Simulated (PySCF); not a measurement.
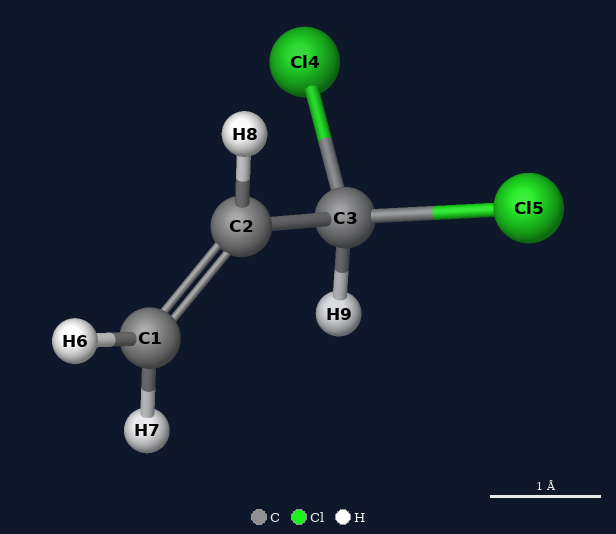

Numbered structure. Computed geometry: PBE0-D3(BJ)/def2-SVP optimisation. No frequency run is at hand to confirm it as a minimum.

What are the angles C2–C1–H6, C2–C1–H7, C1–C2–C3, C1–C2–H8, C3–C2–H8, C2–C3–Cl4, C2–C3–Cl5, C2–C3–H9, Cl4–C3–Cl5, Cl4–C3–H9, Cl5–C3–H9?

```csv
angle,degrees
C2–C1–H6,121.1
C2–C1–H7,121.6
C1–C2–C3,123.0
C1–C2–H8,121.7
C3–C2–H8,115.3
C2–C3–Cl4,110.2
C2–C3–Cl5,110.3
C2–C3–H9,112.3
Cl4–C3–Cl5,110.2
Cl4–C3–H9,106.8
Cl5–C3–H9,106.9
```

The PBE0-D3(BJ)/def2-SVP geometry optimisation behind this (9 atoms in its input) took 15 s on one thread (processor not recorded).
